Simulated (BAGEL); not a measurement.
# triplet CH4FGeN: levels of theory compared

We compute a comparison of 3 runs (UHF/STO-3G, UHF/3-21G, ROHF/6-31G*) of triplet CH4FGeN. 

The calculation is run with BAGEL 1.2.2.

4 further runs of the same task are left out: 2 that didn't finish, 2 set aside as unsound or not needed.

## (1) The structure to begin with

CH4FGeN has 8 atoms, charge 0, and is taken as a triplet. SMILES of the parent species: `[H]/N=[C](/F)[GeH3]`. Geometry: relaxed at PBE0-D4/def2-TZVP. That shape belongs to the parent species and isn't relaxed for this state.

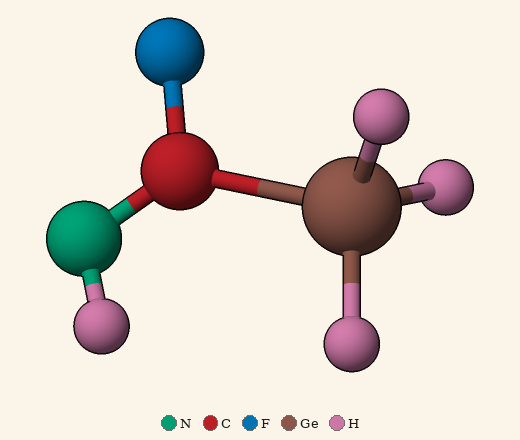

The structure, seen from a chosen angle (nitrogen teal, carbon red, fluorine blue, germanium brown, hydrogen pink).

## (2) The energy at UHF/STO-3G (density fitting with qzvpp-jkfit) (run 1)

Input file input.json:

```json
{ "bagel" : [

{
  "title" : "molecule",
  "basis" : "sto-3g",
  "df_basis" : "qzvpp-jkfit",
  "angstrom" : "true",
  "geometry" : [
    { "atom" : "N", "xyz" : [       1.895900,       0.222300,      -0.348500 ] },
    { "atom" : "C", "xyz" : [       0.908100,       0.027300,       0.385600 ] },
    { "atom" : "F", "xyz" : [       1.137400,      -0.127100,       1.702400 ] },
    { "atom" : "Ge", "xyz" : [      -1.019900,      -0.103800,      -0.035500 ] },
    { "atom" : "H", "xyz" : [       1.617200,       0.325400,      -1.319900 ] },
    { "atom" : "H", "xyz" : [      -1.766200,       1.006900,       0.710300 ] },
    { "atom" : "H", "xyz" : [      -1.149700,       0.071600,      -1.553900 ] },
    { "atom" : "H", "xyz" : [      -1.530700,      -1.479600,       0.403700 ] }
  ]
},

{
  "title" : "uhf",
  "nopen" : 2
},

{
  "title" : "print",
  "file" : "orbitals.molden",
  "orbitals" : "true"
}

]}
```

Run with:

```sh
$ BAGEL_NUM_THREADS=1 BAGEL input.json > input.out
```

Output:

```text
* using 1 threads per process

  ===============================================================
  ===============================================================

  *** Geometry ***

  { "atom" : "N", "xyz" : [      3.582732,      0.420086,     -0.658570 ] },
  { "atom" : "C", "xyz" : [      1.716060,      0.051590,      0.728678 ] },
  { "atom" : "F", "xyz" : [      2.149374,     -0.240184,      3.217070 ] },
[... 4 lines of this table left out ...]
  { "atom" : "H", "xyz" : [     -2.892604,     -2.796039,      0.762882 ] },

  Number of auxiliary basis functions:      567

  Since a DF basis is specified, we compute 2- and 3-index integrals:
    o Being stored without compression. Storage requirement is 0.006 GB

  Number of basis functions:       37
  Number of electrons      :       58

    * METHOD: MOLECULE                             0.26

  *** Open-shell HF ***

  === Nuclear Repulsion ===
   257.9921796246

      * DIIS with orbital gradients will be used.

  === UHF iteration (sto-3g) ===
      0      -2242.93807745          0.02473607           0.10
      1      -2243.03548149          0.01115534           0.09
      2      -2243.05902207          0.00491738           0.10
[... 22 lines of this table left out ...]
     25      -2243.07524127          0.00000001           0.09
    * SCF iteration converged.

    * S^2 (UHF) is 2.0070

    * Permanent dipole moment:
           (    0.396562,    -0.065286,     0.744198) a.u.

    * METHOD: UHF                                  2.57

    * METHOD: PRINT                                0.00

  ===============================================================
```

It took 3 s on 1 thread of Arm Neoverse V2, shared host; peak memory 0.081 GiB.

## (3) A single-point energy at UHF/3-21G (density fitting with qzvpp-jkfit) (run 2)

Input file calc.json:

```json
{ "bagel" : [

{
  "title" : "molecule",
  "basis" : "3-21g",
  "df_basis" : "qzvpp-jkfit",
  "angstrom" : true,
  "geometry" : [
    { "atom" : "N", "xyz" : [       1.895900,       0.222300,      -0.348500 ] },
    { "atom" : "C", "xyz" : [       0.908100,       0.027300,       0.385600 ] },
    { "atom" : "F", "xyz" : [       1.137400,      -0.127100,       1.702400 ] },
    { "atom" : "Ge", "xyz" : [      -1.019900,      -0.103800,      -0.035500 ] },
    { "atom" : "H", "xyz" : [       1.617200,       0.325400,      -1.319900 ] },
    { "atom" : "H", "xyz" : [      -1.766200,       1.006900,       0.710300 ] },
    { "atom" : "H", "xyz" : [      -1.149700,       0.071600,      -1.553900 ] },
    { "atom" : "H", "xyz" : [      -1.530700,      -1.479600,       0.403700 ] }
  ]
},

{ "title" : "uhf", "charge" : 0, "nopen" : 2 },

{ "title" : "print", "file" : "orbitals.molden", "orbitals" : true }

]}
```

Run with:

```sh
$ BAGEL_NUM_THREADS=1 BAGEL calc.json > calc.out
```

Output:

```text
* using 1 threads per process

  ===============================================================
  ===============================================================

  *** Geometry ***

  { "atom" : "N", "xyz" : [      3.582732,      0.420086,     -0.658570 ] },
  { "atom" : "C", "xyz" : [      1.716060,      0.051590,      0.728678 ] },
  { "atom" : "F", "xyz" : [      2.149374,     -0.240184,      3.217070 ] },
[... 4 lines of this table left out ...]
  { "atom" : "H", "xyz" : [     -2.892604,     -2.796039,      0.762882 ] },

  Number of auxiliary basis functions:      567

  Since a DF basis is specified, we compute 2- and 3-index integrals:
    o Being stored without compression. Storage requirement is 0.015 GB

  Number of basis functions:       57
  Number of electrons      :       58

    * METHOD: MOLECULE                             0.26

  *** Open-shell HF ***

  === Nuclear Repulsion ===
   257.9921796246

      * DIIS with orbital gradients will be used.

  === UHF iteration (3-21g) ===
      0      -2257.97226944          0.04074755           0.15
      1      -2258.09434462          0.02651004           0.15
      2      -2258.13631486          0.01524875           0.15
[... 21 lines of this table left out ...]
     24      -2258.16575461          0.00000000           0.15
    * SCF iteration converged.

    * S^2 (UHF) is 2.0148

    * Permanent dipole moment:
           (    0.322211,    -0.112350,     1.077764) a.u.

    * METHOD: UHF                                  3.95

    * METHOD: PRINT                                0.01

  ===============================================================
```

Run time: 4.5 s. Hardware: 1 thread of Arm Neoverse V2, shared host; peak memory 0.1 GiB.

## (4) A single-point energy at ROHF/6-31G(d) (density fitting with qzvpp-jkfit, spherical functions) (run 3)

Edit input.json of step 2 so:

```diff
@@ -4,5 +4,5 @@
   "title" : "molecule",
-  "basis" : "sto-3g",
+  "basis" : "6-31gs.json",
   "df_basis" : "qzvpp-jkfit",
-  "angstrom" : "true",
+  "angstrom" : true,
   "geometry" : [
@@ -19,12 +19,5 @@
 
-{
-  "title" : "uhf",
-  "nopen" : 2
-},
+{ "title" : "rohf", "nopen" : 2 },
 
-{
-  "title" : "print",
-  "file" : "orbitals.molden",
-  "orbitals" : "true"
-}
+{ "title" : "print", "file" : "orbitals.molden", "orbitals" : true }
```

The basis set 6-31G* is read from a file made from the Basis Set Exchange's data (not shown).

Run with:

```sh
$ BAGEL_NUM_THREADS=1 BAGEL input.json > input.out
```

Output:

```text
* using 1 threads per process

  ===============================================================
  ===============================================================

  *** Geometry ***

  { "atom" : "N", "xyz" : [      3.582732,      0.420086,     -0.658570 ] },
  { "atom" : "C", "xyz" : [      1.716060,      0.051590,      0.728678 ] },
  { "atom" : "F", "xyz" : [      2.149374,     -0.240184,      3.217070 ] },
[... 4 lines of this table left out ...]
  { "atom" : "H", "xyz" : [     -2.892604,     -2.796039,      0.762882 ] },

  Number of auxiliary basis functions:      567

  Since a DF basis is specified, we compute 2- and 3-index integrals:
    o Being stored without compression. Storage requirement is 0.031 GB

  Number of basis functions:       82
  Number of electrons      :       58

    * METHOD: MOLECULE                             0.35

  *** Open-shell HF ***

  === Nuclear Repulsion ===
   257.9921796246

      * DIIS with orbital gradients will be used.

  === ROHF iteration (6-31gs.json) ===
      0      -2268.71488583          0.03445635           0.23
      1      -2268.84369543          0.02496478           0.23
      2      -2268.89146105          0.01665070           0.23
[... 36 lines of this table left out ...]
     39      -2268.94709962          0.00000001           0.23
    * SCF iteration converged.

    * S^2 (ROHF) is 2.0000

    * Permanent dipole moment:
           (    0.267525,    -0.103933,     0.972054) a.u.

    * METHOD: ROHF                                 9.69

    * METHOD: PRINT                                0.01

  ===============================================================
```

Wall time 10 s (1 thread of Arm Neoverse V2, shared host); peak memory 0.14 GiB.

## (5) All runs side by side

| run | level | energy (Eh) | dipole moment (D) | ⟨S²⟩ | wall time |
| --- | --- | --- | --- | --- | --- |
| 1 | UHF/STO-3G (density fitting with qzvpp-jkfit) | -2243.075241 | 2.15 | 2.007 | 3 s |
| 2 | UHF/3-21G (density fitting with qzvpp-jkfit) | -2258.165755 | 2.87 | 2.015 | 4.5 s |
| 3 | ROHF/6-31G* (density fitting with qzvpp-jkfit, spherical functions) | -2268.947100 | 2.58 | 2.000 | 10 s |

## (6) Outcome

| quantity | value |
| --- | --- |
| run 3: total energy | -2268.94710 Eh |
| run 3: dipole moment | 2.58 D |
| run 3: ⟨S²⟩ | 2.000 |

The dipole moment (its size) runs from 2.15 D (UHF/STO-3G) to 2.87 D (UHF/3-21G). In run 1 the basis is minimal, so the values are rough. All runs together took 18 s, the longest 10 s.
